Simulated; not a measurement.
**Molecular dynamics, with input and output: C2H10AlAs (part 2 of 2)**

The same run, continued: C2H10AlAs; RKS PBE0-D4/def2-SVP.

Geometry of the input (Å):
```
Al -0.9742  1.0308  -0.1928
C  0.7894  0.3367  0.7392
C  0.8048  -1.0563  1.3457
H  -0.8123  2.5111  -0.7164
H  -2.2063  0.4013  0.5703
H  0.2463  -0.0712  -0.6360
As -0.4058  -0.6684  -2.2758
H  1.7498  0.6087  0.2923
H  0.6184  1.0921  1.5239
H  0.9382  -1.8222  0.5755
H  -0.1357  -1.2743  1.8571
H  1.6153  -1.1807  2.0686
H  -1.9189  -0.5646  -2.1358
H  -0.3090  0.6570  -3.0158
```

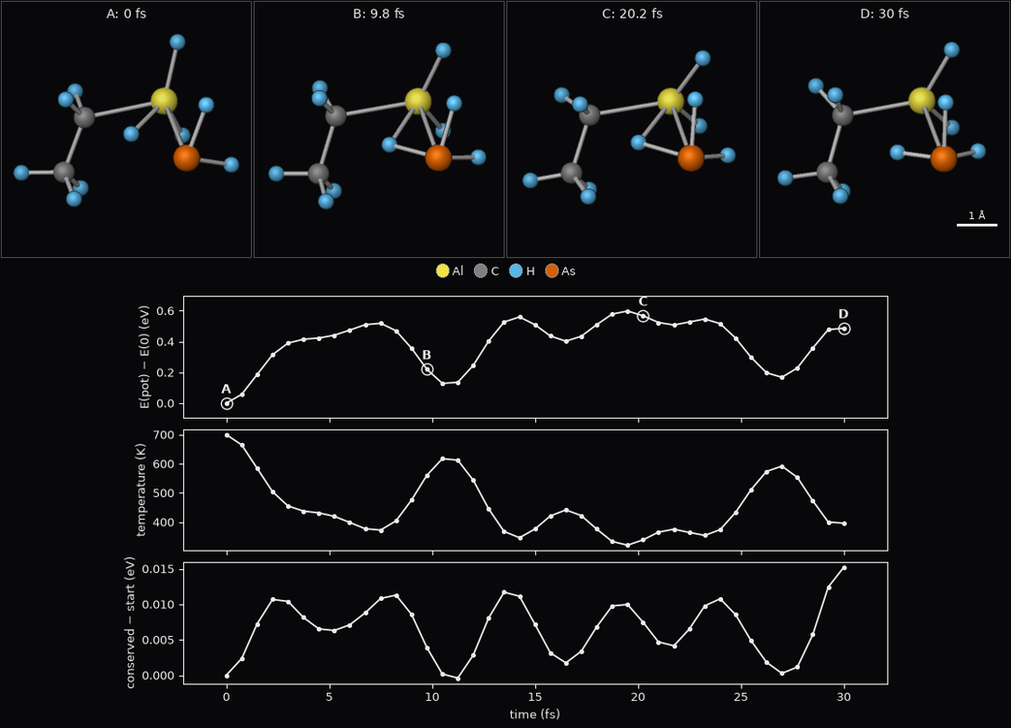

*Frames of the molecular dynamics (ball-and-stick, seen at a tilt) above the curves, on which the letters mark them.*

The trajectory kept here has 41 frames over 30 fs. The temperature starts at 700 K, ranges from 321 to 700 K and averages 419 K over the second half. The potential energy ends 0.486 eV above its first value. The conserved quantity stays within 0.016 eV. After an unweighted best fit of the last frame on the first, the root-mean-square displacement is 0.36 Å, and H6 has moved furthest (0.59 Å).

```
Total energy: -69648.95063237 eV, -2559.5517259853 hartree
Atom 0 at    -0.963909     1.036099    -0.191613 Å, force    -0.037142     0.632924     1.365960 eV/Å
Atom 1 at     0.716706     0.410297     0.841240 Å, force     0.593666     2.683078    -0.321516 eV/Å
Atom 2 at     0.775002    -1.062501     1.167532 Å, force     1.904398    -0.430218    -2.247688 eV/Å
Atom 3 at    -1.022340     2.318902    -1.173053 Å, force     0.216724    -0.117207     0.274632 eV/Å
Atom 4 at    -2.419521     0.619480     0.414510 Å, force     0.323778    -0.108193    -0.189152 eV/Å
Atom 5 at     0.219570    -0.561737    -1.052945 Å, force     1.991067     0.283568     3.953393 eV/Å
Atom 6 at    -0.398309    -0.680049    -2.246455 Å, force    -1.661770    -1.137676    -5.332182 eV/Å
Atom 7 at     1.518139     0.763145     0.138078 Å, force    -0.113542    -0.746551    -0.133399 eV/Å
Atom 8 at     1.069335     1.155407     1.668892 Å, force    -1.174894    -1.446386    -0.502598 eV/Å
Atom 9 at     0.930555    -1.755991     0.247152 Å, force    -0.543306     1.134418     1.008448 eV/Å
Atom 10 at    -0.108955    -1.379797     1.636528 Å, force    -1.451121    -0.769667     1.146124 eV/Å
Atom 11 at     1.665116    -1.341188     1.719282 Å, force     0.299150    -0.048008     0.838473 eV/Å
Atom 12 at    -1.765994    -0.220604    -1.782357 Å, force    -0.177589     0.178270     0.165219 eV/Å
Atom 13 at     0.085819     0.676885    -2.736451 Å, force    -0.169417    -0.108352    -0.025715 eV/Å
Dipole moment:     0.291061    -0.285823    -0.297198 e Å
```

Trajectory as extended XYZ (Å, eV, eV/Å), 7 of the 41 frames kept, from step=0 to step=40
```
14
Properties=species:S:1:pos:R:3:forces:R:3 step=0 time_fs=0.0 energy=-69649.43706 temperature=700.0
Al   -0.9742    1.0308   -0.1928   -0.0244   0.0209  -0.0009
C     0.7894    0.3367    0.7392   -0.2045  -0.2201  -0.0497
C     0.8048   -1.0563    1.3457    0.0254   0.2491  -0.0801
H    -0.8123    2.5111   -0.7164    0.0105   0.0464  -0.0234
H    -2.2063    0.4013    0.5703   -0.0425  -0.0254   0.0257
H     0.2463   -0.0712   -0.6360    0.0379  -0.0005  -0.0078
As   -0.4058   -0.6684   -2.2758    0.0307  -0.0061   0.0246
H     1.7498    0.6087    0.2923    0.2602   0.0811  -0.1269
H     0.6184    1.0921    1.5239   -0.0381   0.1807   0.1552
H     0.9382   -1.8222    0.5755    0.0327  -0.2209  -0.2072
H    -0.1357   -1.2743    1.8571   -0.2461  -0.0724   0.1437
H     1.6153   -1.1807    2.0686    0.1994  -0.0417   0.1880
H    -1.9189   -0.5646   -2.1358   -0.0550  -0.0173  -0.0035
H    -0.3090    0.6570   -3.0158    0.0139   0.0261  -0.0376
14
Properties=species:S:1:pos:R:3:forces:R:3 step=7 time_fs=5.2 energy=-69648.99580 temperature=419.6
Al   -0.9913    1.0244   -0.2084    1.0686   0.1059  -0.1069
C     0.8146    0.3505    0.7464   -0.5176   0.7989   0.0125
C     0.7816   -1.0815    1.3079    1.3578  -0.2308   0.5005
H    -0.8488    2.3929   -1.0303   -0.0164  -0.1051   0.3195
H    -2.2770    0.4820    0.5000   -0.1829  -0.1035   0.2088
H     0.2276   -0.2866   -0.5982   -0.5522   0.7985  -0.9969
As   -0.4018   -0.6636   -2.2612   -0.7760   0.0489  -0.2233
H     1.7764    0.6919    0.2943   -0.2999  -0.7429  -0.2947
H     0.7744    1.1681    1.5227   -0.4279  -0.8052   0.1645
H     1.0297   -1.9082    0.5815   -0.6989   0.8025  -0.0676
H    -0.1803   -1.3357    1.8351    0.8515   0.2221  -0.2844
H     1.6836   -1.1893    1.9586   -0.7789  -0.0655   0.4263
H    -1.9479   -0.4381   -2.0325    0.7733  -0.2436  -0.0545
H    -0.3176    0.7258   -2.9532    0.1996  -0.4800   0.3964
14
Properties=species:S:1:pos:R:3:forces:R:3 step=13 time_fs=9.8 energy=-69649.21688 temperature=560.6
Al   -0.9985    1.0198   -0.2220    0.9324   0.4209   0.7014
C     0.8261    0.3690    0.7501   -1.3878   0.8910   0.9968
C     0.7839   -1.0990    1.2843    1.7590   0.7676  -1.4497
H    -0.8838    2.2755   -1.2380   -0.1015  -0.0995   0.5292
H    -2.3660    0.5329    0.4753    0.2750   0.0460  -0.0890
H     0.1136   -0.3301   -0.7522   -0.0625   0.1295  -0.8282
As   -0.4001   -0.6596   -2.2493    0.1552  -1.3975  -0.7250
H     1.7665    0.6365    0.2311   -0.1958  -0.3289  -0.2309
H     0.8219    1.1388    1.6014   -0.0431  -1.0694  -0.4682
H     0.9959   -1.8981    0.5158   -0.4183   0.7659   0.1700
H    -0.1142   -1.3618    1.7911   -1.1673  -0.1555   0.6198
H     1.6227   -1.2124    1.9562    0.4021  -0.2488   0.7675
H    -1.8466   -0.3737   -1.9513   -0.5147  -0.1325   0.1155
H    -0.2847    0.7090   -2.8330    0.3674   0.4111  -0.1091
14
Properties=species:S:1:pos:R:3:forces:R:3 step=20 time_fs=15.0 energy=-69648.92766 temperature=376.2
Al   -0.9984    1.0180   -0.2312    0.7416   0.4028   1.4748
C     0.8120    0.3989    0.7646   -1.2058  -1.4066  -0.2661
C     0.8113   -1.1016    1.2476   -1.4424   0.6044   1.3517
H    -0.9473    2.1292   -1.3602   -0.0507   0.4346   0.3463
H    -2.4103    0.5995    0.4295    0.2676  -0.0145  -0.0670
H     0.0245   -0.3186   -0.9656    1.5629   0.3299   3.0566
As   -0.3986   -0.6595   -2.2398   -1.1260  -1.7172  -4.3742
H     1.7062    0.5067    0.1116   -0.2103   0.5135   0.3512
H     0.8776    0.9549    1.6865    0.4285   0.9206   0.4449
H     0.8818   -1.7935    0.4012    0.3742  -0.3363   0.0496
H    -0.1649   -1.3877    1.7996    1.0489   0.5083  -0.8476
H     1.5794   -1.2881    2.0569   -0.2130  -0.0006  -1.0942
H    -1.8314   -0.3302   -1.8385   -0.2384  -0.0795  -0.1767
H    -0.1664    0.7599   -2.7149    0.0629  -0.1592  -0.2496
14
Properties=species:S:1:pos:R:3:forces:R:3 step=27 time_fs=20.2 energy=-69648.86930 temperature=338.8
Al   -0.9910    1.0203   -0.2269    0.5977   0.3838   0.9804
C     0.7743    0.4051    0.7835    0.3075  -0.2366   1.6003
C     0.8167   -1.0879    1.2248   -0.5627   0.1924  -1.8388
H    -1.0203    2.0889   -1.3858    0.1728   0.6080   0.3494
H    -2.3958    0.6584    0.3753   -0.1904  -0.2293   0.3055
H     0.2108   -0.2881   -0.7157   -0.6715  -0.6048  -1.6468
As   -0.3996   -0.6645   -2.2415    0.1466  -0.0911   0.3272
H     1.6118    0.4997    0.0662    0.2464   0.7201   0.3900
H     1.0050    0.9360    1.7815   -0.3077   0.0836  -1.5487
H     0.8569   -1.7550    0.3159    0.3342   0.1995   0.8362
H    -0.1086   -1.3317    1.6843   -1.4504  -0.4275   0.7213
H     1.5482   -1.3730    1.9673    0.9474   0.0610   0.0769
H    -1.8687   -0.3076   -1.7676    0.7163  -0.0575  -0.3816
H    -0.0319    0.7775   -2.6588   -0.2863  -0.6017  -0.1713
14
Properties=species:S:1:pos:R:3:forces:R:3 step=33 time_fs=24.8 energy=-69649.01456 temperature=433.1
Al   -0.9801    1.0254   -0.2150    0.4029   0.5005   0.9822
C     0.7437    0.4036    0.8193    0.1948  -0.2105  -1.6144
C     0.8066   -1.0727    1.1888   -1.5776  -0.2040   2.1060
H    -1.0505    2.1730   -1.3341    0.2718   0.2049   0.4329
H    -2.4082    0.6659    0.3805   -0.0187  -0.2412   0.1432
H     0.2792   -0.3721   -0.7518   -0.9369  -0.4649  -1.7750
As   -0.4002   -0.6698   -2.2433    1.1272  -1.3541   0.3898
H     1.5623    0.6297    0.1048    0.1011  -0.0225  -0.1104
H     1.0811    0.9788    1.6407   -0.1220   1.1432   1.5815
H     0.9028   -1.7215    0.3498   -0.0313  -0.7823  -1.2226
H    -0.2206   -1.3371    1.6673    1.6942  -0.0021  -0.3458
H     1.6494   -1.4170    1.8535   -0.6612   0.6600  -0.1653
H    -1.7866   -0.2961   -1.7769   -0.3660   0.2724   0.0262
H     0.0345    0.6921   -2.6524   -0.0782   0.5005  -0.4284
14
Properties=species:S:1:pos:R:3:forces:R:3 step=40 time_fs=30.0 energy=-69648.95060 temperature=396.2
Al   -0.9639    1.0361   -0.1916   -0.0371   0.6329   1.3660
C     0.7167    0.4103    0.8412    0.5937   2.6831  -0.3215
C     0.7750   -1.0625    1.1675    1.9044  -0.4302  -2.2477
H    -1.0223    2.3189   -1.1731    0.2167  -0.1172   0.2746
H    -2.4195    0.6195    0.4145    0.3238  -0.1082  -0.1892
H     0.2196   -0.5617   -1.0529    1.9911   0.2836   3.9534
As   -0.3983   -0.6800   -2.2465   -1.6618  -1.1377  -5.3322
H     1.5181    0.7631    0.1381   -0.1135  -0.7466  -0.1334
H     1.0693    1.1554    1.6689   -1.1749  -1.4464  -0.5026
H     0.9306   -1.7560    0.2472   -0.5433   1.1344   1.0084
H    -0.1090   -1.3798    1.6365   -1.4511  -0.7697   1.1461
H     1.6651   -1.3412    1.7193    0.2992  -0.0480   0.8385
H    -1.7660   -0.2206   -1.7824   -0.1776   0.1783   0.1652
H     0.0858    0.6769   -2.7365   -0.1694  -0.1084  -0.0257
```

Summary

```csv
quantity,value
outcome,finished
mean temperature over the second half,419 K
trajectory,"40 steps, 30 fs"
ensemble,nve
temperature in the input,700 K
time step,0.75 fs
potential energy (last step),−69648.9506 eV
mean-field energy (last step),−69648.6779 eV
dispersion energy (last step),−0.2727 eV
SCF solution under orbital rotations (last step),stable
largest force (length of the vector) (last step),5.700 eV/Å
dipole moment (last step),2.42 D
wall time,48 s (CPU time 5.7 min)
peak memory,0.66 GiB
```

Remarks

So short a trajectory is not equilibrated.

Hardware used: 8 threads of Arm Neoverse V1. The host was shared, and the program was a development build.
